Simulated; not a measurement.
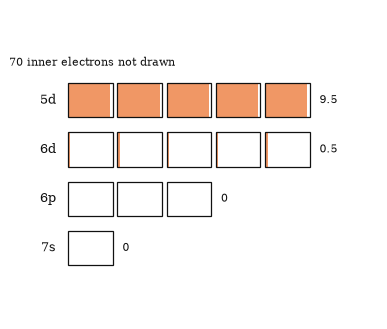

Fig. 1: The outer shells as the input fills them: a box for each of the 2l + 1 orbitals, shaded by the share of the shell that is filled, with the electron count at the right.

# Atomic calculation for Hg

Hg, configuration [Xe] 4f14 5d9.5 6s2 6d0.5 6p0 7s0. Level asked for: Dirac Kohn-Sham, exchange-only B88, spin-unpolarised, spherical densities, point nucleus (a radial solver).

## Input
```
Z 80
configuration [Xe] 4f14 5d9.5 6s2 6d0.5 6p0 7s0
relativity Dirac
functional b88,
spin unpolarised
j_filling energy
nucleus point
c 137.035999084
```

Energies in input and log are in hartree, lengths in bohr.

## The program's output
```
1s1/2   1   2.0000       -3052.40466162
2s1/2   1   2.0000        -540.65403922
2p1/2   1   2.0000        -518.66197752
2p3/2   1   4.0000        -447.05077715
3s1/2   1   2.0000        -128.38727190
3p1/2   1   2.0000        -118.50078394
3p3/2   1   4.0000        -102.63894477
3d3/2   1   4.0000         -86.30364069
3d5/2   1   6.0000         -82.90559373
4s1/2   1   2.0000         -28.33238359
4p1/2   1   2.0000         -24.09737778
4p3/2   1   4.0000         -20.26603824
4d3/2   1   4.0000         -13.35400630
4d5/2   1   6.0000         -12.64002282
4f5/2   1   6.0000          -3.74445089
4f7/2   1   8.0000          -3.59035239
5s1/2   1   2.0000          -4.47939538
5p1/2   1   2.0000          -3.08078173
5p3/2   1   4.0000          -2.40518808
5d3/2   1   4.0000          -0.53419663
5d5/2   1   5.5000          -0.46465797
6s1/2   1   2.0000          -0.34737382
6d3/2   1   0.5000          -0.01028809
6d5/2   1   0.0000          -0.10699367
6p1/2   1   0.0000          -0.56482710
6p3/2   1   0.0000          -0.45699833
7s1/2   1   0.0000          -0.16459469
Etot -19658.660011871274
Ekin 22696.26224717674
Encl -49602.41696322196
Eh 7617.689974337623
Exc -370.19527016368056
err 0.00039637711404975467
it 170
```

## Outcome

| quantity | value |
| --- | --- |
| outcome | not converged |
| total energy | −19658.6600 hartree |
| kinetic energy | 22696.2622 hartree |
| electron–nucleus energy | −49602.4170 hartree |
| Hartree energy | 7617.6900 hartree |
| exchange–correlation energy | −370.195270 hartree |
| SCF iterations | 170 |
| hardware | 1 CPU thread, shared host |
| wall time | 2.2 s |

## What went wrong

The run did not meet its convergence test in 170 iterations, so its last values are not results.
